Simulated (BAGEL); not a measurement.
**HF/6-31G(d) (density fitting with qzvpp-jkfit, spherical functions) run of CH6BClSi (SMILES CB([SiH3])Cl)**

What is the vertical ionisation energy of CH6BClSi at HF/6-31G* (density fitting with qzvpp-jkfit, spherical functions)? 

Program for the calculation: BAGEL 1.2.2.

## (1) The structure to begin with

CH6BClSi has 10 atoms, charge 0, and is taken as a singlet. As SMILES, `CB([SiH3])Cl`. The coordinates come from a PBE0-D4/def2-TZVP relaxation.

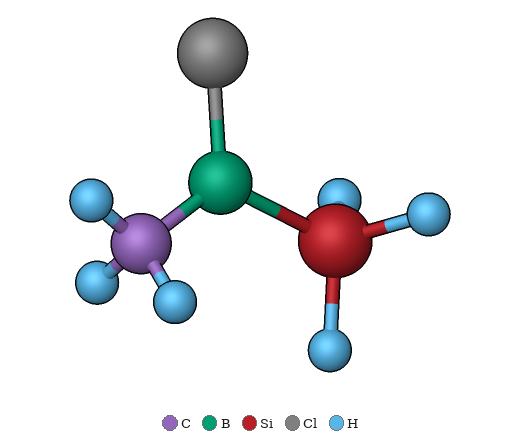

The structure, seen from a chosen angle (carbon purple, boron teal, silicon red, chlorine grey, hydrogen blue).

## (2) A single-point energy at HF/6-31G(d) (density fitting with qzvpp-jkfit, spherical functions)

calc.json

```json
{ "bagel" : [

{
  "title" : "molecule",
  "basis" : "6-31gs.json",
  "df_basis" : "qzvpp-jkfit",
  "angstrom" : "true",
  "geometry" : [
    { "atom" : "C", "xyz" : [   -0.588400,    1.315500,   -0.663400 ] },
    { "atom" : "B", "xyz" : [   -0.310400,   -0.206800,   -0.540800 ] },
    { "atom" : "Si", "xyz" : [    0.767900,   -1.065900,    0.944300 ] },
    { "atom" : "Cl", "xyz" : [   -0.967600,   -1.307100,   -1.745200 ] },
    { "atom" : "H", "xyz" : [    0.323400,    1.898300,   -0.494700 ] },
    { "atom" : "H", "xyz" : [   -1.258500,    1.599000,    0.160600 ] },
    { "atom" : "H", "xyz" : [   -1.052300,    1.620900,   -1.602400 ] },
    { "atom" : "H", "xyz" : [    0.003000,   -2.179400,    1.569400 ] },
    { "atom" : "H", "xyz" : [    1.146300,   -0.093200,    2.007300 ] },
    { "atom" : "H", "xyz" : [    2.019900,   -1.632500,    0.367700 ] }
  ]
},
{ "title" : "hf" },
{ "title" : "print", "file" : "orbitals.molden", "orbitals" : "true" }

]}
```

The basis set 6-31G* is read from a file made from the Basis Set Exchange's data (not shown).

Run with:

```console
$ BAGEL_NUM_THREADS=1 BAGEL calc.json > calc.out
```

What it wrote:

```text
* using 1 threads per process

  ===============================================================
  ===============================================================

  *** Geometry ***

  { "atom" : "C", "xyz" : [     -1.111915,      2.485935,     -1.253644 ] },
  { "atom" : "B", "xyz" : [     -0.586571,     -0.390795,     -1.021964 ] },
  { "atom" : "Si", "xyz" : [      1.451121,     -2.014259,      1.784468 ] },
  { "atom" : "Cl", "xyz" : [     -1.828499,     -2.470061,     -3.297950 ] },
  { "atom" : "H", "xyz" : [      0.611137,      3.587267,     -0.934848 ] },
  { "atom" : "H", "xyz" : [     -2.378220,      3.021672,      0.303490 ] },
  { "atom" : "H", "xyz" : [     -1.988559,      3.063057,     -3.028097 ] },
  { "atom" : "H", "xyz" : [      0.005669,     -4.118469,      2.965736 ] },
  { "atom" : "H", "xyz" : [      2.166193,     -0.176122,      3.793247 ] },
  { "atom" : "H", "xyz" : [      3.817058,     -3.084978,      0.694852 ] },

  Number of auxiliary basis functions:      514

  Since a DF basis is specified, we compute 2- and 3-index integrals:
    o Being stored without compression. Storage requirement is 0.024 GB

  Number of basis functions:       76
  Number of electrons      :       48

    * METHOD: MOLECULE                             0.28

  *** RHF ***

  === Nuclear Repulsion ===
   182.5203916414

      * DIIS with orbital gradients will be used.

  === RHF iteration (6-31gs.json) ===
      0       -814.37473478          0.01197239           0.06
      1       -814.45925166          0.00408228           0.06
      2       -814.46868750          0.00128719           0.06
      3       -814.46990912          0.00016531           0.06
      4       -814.46993569          0.00004981           0.06
      5       -814.46993861          0.00001261           0.06
      6       -814.46993878          0.00000434           0.06
      7       -814.46993880          0.00000159           0.06
      8       -814.46993880          0.00000045           0.06
      9       -814.46993880          0.00000014           0.06
     10       -814.46993880          0.00000006           0.06
     11       -814.46993880          0.00000002           0.06
     12       -814.46993880          0.00000001           0.06
    * SCF iteration converged.

    * Permanent dipole moment:
           (   -0.031030,    -0.605123,    -0.215685) a.u.

    * METHOD: HF                                   0.96

    * METHOD: PRINT                                0.02

  ===============================================================
```

It took 1.4 s on 1 thread of Arm Neoverse V1, shared host; peak memory 0.12 GiB.

## (3) The doublet cation, same level

input.json

```json
{ "bagel": [

{
  "title": "molecule",
  "basis": "6-31gs.json",
  "df_basis": "qzvpp-jkfit",
  "angstrom": true,
  "geometry": [
    { "atom": "C", "xyz": [      -0.588400,       1.315500,      -0.663400 ] },
    { "atom": "B", "xyz": [      -0.310400,      -0.206800,      -0.540800 ] },
    { "atom": "Si", "xyz": [       0.767900,      -1.065900,       0.944300 ] },
    { "atom": "Cl", "xyz": [      -0.967600,      -1.307100,      -1.745200 ] },
    { "atom": "H", "xyz": [       0.323400,       1.898300,      -0.494700 ] },
    { "atom": "H", "xyz": [      -1.258500,       1.599000,       0.160600 ] },
    { "atom": "H", "xyz": [      -1.052300,       1.620900,      -1.602400 ] },
    { "atom": "H", "xyz": [       0.003000,      -2.179400,       1.569400 ] },
    { "atom": "H", "xyz": [       1.146300,      -0.093200,       2.007300 ] },
    { "atom": "H", "xyz": [       2.019900,      -1.632500,       0.367700 ] }
  ]
},

{
  "title": "uhf",
  "charge": 1,
  "nopen": 1
},

{
  "title": "print",
  "file": "orbitals.molden",
  "orbitals": true
}

]}
```

The basis set 6-31G* is read from a file made from the Basis Set Exchange's data (not shown).

Run with:

```console
$ BAGEL_NUM_THREADS=1 BAGEL input.json > input.out
```

What it wrote:

```text
* using 1 threads per process

  ===============================================================
  ===============================================================

  *** Geometry ***

  { "atom" : "C", "xyz" : [     -1.111915,      2.485935,     -1.253644 ] },
  { "atom" : "B", "xyz" : [     -0.586571,     -0.390795,     -1.021964 ] },
  { "atom" : "Si", "xyz" : [      1.451121,     -2.014259,      1.784468 ] },
  { "atom" : "Cl", "xyz" : [     -1.828499,     -2.470061,     -3.297950 ] },
  { "atom" : "H", "xyz" : [      0.611137,      3.587267,     -0.934848 ] },
  { "atom" : "H", "xyz" : [     -2.378220,      3.021672,      0.303490 ] },
  { "atom" : "H", "xyz" : [     -1.988559,      3.063057,     -3.028097 ] },
  { "atom" : "H", "xyz" : [      0.005669,     -4.118469,      2.965736 ] },
  { "atom" : "H", "xyz" : [      2.166193,     -0.176122,      3.793247 ] },
  { "atom" : "H", "xyz" : [      3.817058,     -3.084978,      0.694852 ] },

  Number of auxiliary basis functions:      514

  Since a DF basis is specified, we compute 2- and 3-index integrals:
    o Being stored without compression. Storage requirement is 0.024 GB

  Number of basis functions:       76
  Number of electrons      :       48

    * METHOD: MOLECULE                             0.28

  *** Open-shell HF ***

  === Nuclear Repulsion ===
   182.5203916414

      * DIIS with orbital gradients will be used.

  === UHF iteration (6-31gs.json) ===
      0       -813.99398242          0.02407245           0.12
      1       -814.09361841          0.01127699           0.12
      2       -814.10895187          0.00529832           0.12
      3       -814.11323255          0.00117962           0.12
      4       -814.11375607          0.00035400           0.12
      5       -814.11381380          0.00019203           0.12
      6       -814.11384934          0.00009374           0.12
      7       -814.11386154          0.00005741           0.12
      8       -814.11386860          0.00002269           0.12
      9       -814.11386978          0.00001119           0.12
     10       -814.11387010          0.00000610           0.12
     11       -814.11387018          0.00000357           0.12
     12       -814.11387021          0.00000274           0.12
     13       -814.11387023          0.00000177           0.12
     14       -814.11387024          0.00000111           0.12
     15       -814.11387024          0.00000059           0.12
     16       -814.11387024          0.00000034           0.12
     17       -814.11387024          0.00000022           0.12
     18       -814.11387024          0.00000014           0.12
     19       -814.11387024          0.00000010           0.12
     20       -814.11387024          0.00000006           0.12
     21       -814.11387024          0.00000004           0.12
     22       -814.11387024          0.00000003           0.12
     23       -814.11387024          0.00000001           0.12
     24       -814.11387024          0.00000001           0.12
    * SCF iteration converged.

    * S^2 (UHF) is 0.7634

    * Permanent dipole moment:
           (   -0.328629,    -0.609059,    -0.665469) a.u.

    * METHOD: UHF                                  3.12

    * METHOD: PRINT                                0.02

  ===============================================================
```

It took 3.6 s on 1 thread of Arm Neoverse V1, shared host; peak memory 0.12 GiB.

## (4) Results

At HF/6-31G* (density fitting with qzvpp-jkfit, spherical functions):

```
                                          quantity          value
                    singlet CH6BClSi: total energy  -814.46994 Eh
                   singlet CH6BClSi: dipole moment         1.63 D
                     singlet CH6BClSi: HOMO energy      -10.79 eV
                     singlet CH6BClSi: LUMO energy        2.07 eV
                   singlet CH6BClSi: HOMO–LUMO gap       12.87 eV
                      doublet cation: total energy  -814.11387 Eh
                              doublet cation: ⟨S²⟩          0.763
vertical ionisation energy (to the doublet cation)       9.689 eV
```

**Reading.** Removing an electron at fixed nuclei costs 9.69 eV (223 kcal/mol). The negative HOMO energy of the first species, 10.79 eV, lies 1.10 eV above that difference.
